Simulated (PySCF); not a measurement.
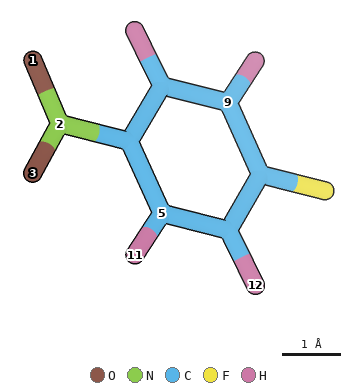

Starting structure of C6H4FNO2. Style: stick. Shown from a free direction.

The start comes from GFN2-xTB.

Computed with PBE0-D3(BJ)/def2-SVP geometry optimisation, gas phase (PySCF).

```xyz
14

O     2.7613    1.3113   -0.3349
N     2.3081    0.2011   -0.1632
O     2.9677   -0.8104   -0.0690
C     0.8731    0.0746   -0.0629
C     0.3117   -1.1824    0.1320
C    -1.0600   -1.3030    0.2280
C    -1.8386   -0.1594    0.1274
F    -3.1701   -0.2744    0.2204
C    -1.2884    1.0990   -0.0671
C     0.0834    1.2146   -0.1634
H     0.9578   -2.0438    0.2055
H    -1.5328   -2.2599    0.3789
H    -1.9322    1.9605   -0.1388
H     0.5581    2.1718   -0.3151
```

Where does the relaxation end?

The atom that moves furthest after the best rigid fit is O3 (0.037 Å). Largest moves by element: O 0.037 Å, H 0.024 Å, N 0.017 Å, C 0.014 Å, F 0.009 Å. Near-neighbour distances that change, for instance: N2–C4 1.444 → 1.466 Å, C7–F8 1.340 → 1.325 Å, C10–H14 1.079 → 1.090 Å, C5–C6 1.380 → 1.389 Å. Over 8 geometry steps the energy falls by 0.028 eV.

Final geometry:

```xyz
14

O     2.7758    1.3080   -0.3615
N     2.3248    0.2020   -0.1614
O     2.9807   -0.8078   -0.0347
C     0.8679    0.0750   -0.0650
C     0.3125   -1.1872    0.1264
C    -1.0678   -1.3073    0.2238
C    -1.8520   -0.1605    0.1296
F    -3.1685   -0.2738    0.2297
C    -1.2967    1.1018   -0.0647
C     0.0834    1.2208   -0.1647
H     0.9723   -2.0519    0.1970
H    -1.5493   -2.2749    0.3732
H    -1.9530    1.9707   -0.1332
H     0.5692    2.1847   -0.3167
```

Cost: the PBE0-D3(BJ)/def2-SVP geometry optimisation behind this (14 atoms in its input) took 1.7 min of wall time on one thread of Arm Neoverse V1, with a peak memory of 0.64 GiB. The host was shared with other jobs.
